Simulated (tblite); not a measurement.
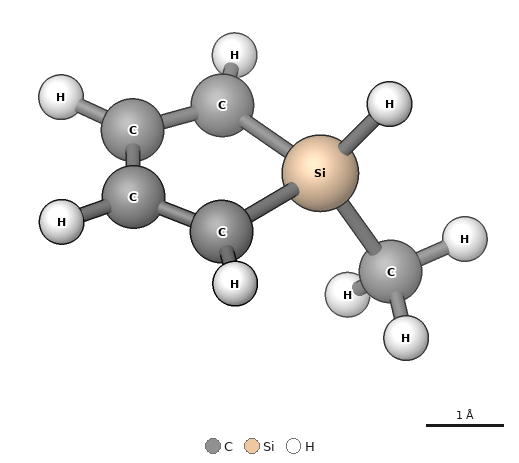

C₅H₈Si, before the relaxation. The picture is a ball-and-stick view, seen from a free direction.

These are results of GFN2-xTB geometry optimisation, gas phase in tblite 0.8.0, not measurements.

```xyz
14

C     2.1259   -0.1373    0.1840
Si    0.4741   -0.0427    1.0480
C    -0.5583    1.3553    0.4786
C    -1.6180    0.8347   -0.1194
C    -1.7087   -0.5775   -0.1551
C    -0.7420   -1.2793    0.3757
H     2.1309    0.4209   -0.7744
H     2.3769   -1.1980    0.0249
H     2.8939    0.2966    0.8459
H     0.5984   -0.1044    2.5077
H    -0.3501    2.4006    0.5975
H    -2.3992    1.5001   -0.5427
H    -2.5691   -1.1118   -0.6307
H    -0.6553   -2.3575    0.4179
```

Predict the outcome.

H8 moves most after the best rigid fit: 0.54 Å. Largest moves by element: H 0.54 Å, C 0.10 Å, Si 0.06 Å. Among the contacts that change: Si2–C3 1.829 → 1.889 Å, C4–C5 1.416 → 1.456 Å, C5–H13 1.119 → 1.082 Å, C1–Si2 1.867 → 1.899 Å. Bond angles that change, for instance: C5–C6–H14 127.6° → 122.2°, C6–C5–H13 119.0° → 124.3°, C3–C4–H12 120.0° → 124.3°. Among other motions, torsion angles change about C1–Si2 by about 30°. Over 70 geometry steps the energy falls by 6.80 kcal/mol.

The structure at the end:

```xyz
14

C     2.2167   -0.1588    0.2135
Si    0.5134   -0.0930    1.0502
C    -0.5759    1.3571    0.5217
C    -1.6757    0.8865   -0.0773
C    -1.7779   -0.5610   -0.1969
C    -0.7627   -1.2716    0.3072
H     2.1366   -0.0653   -0.8652
H     2.7129   -1.0988    0.4323
H     2.8537    0.6423    0.5742
H     0.6217   -0.2158    2.5103
H    -0.4075    2.4114    0.6638
H    -2.4690    1.5087   -0.4692
H    -2.6445   -0.9940   -0.6781
H    -0.7422   -2.3481    0.2713
```

The end point in the same view:

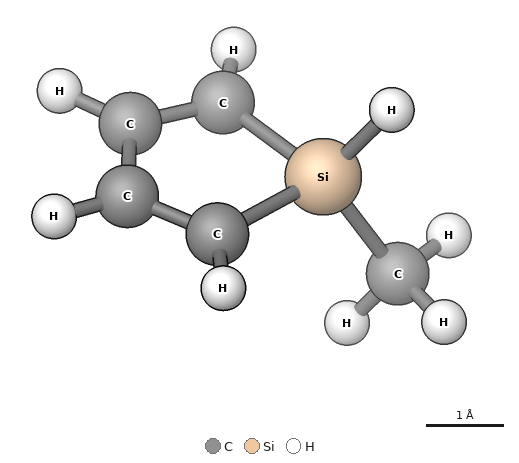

The GFN2-xTB geometry optimisation behind this (14 atoms in its input) took 0.42 s of wall time on one thread of Arm Neoverse V1, with a peak memory of 0.17 GiB. The host was shared with other jobs, which can slow a run.
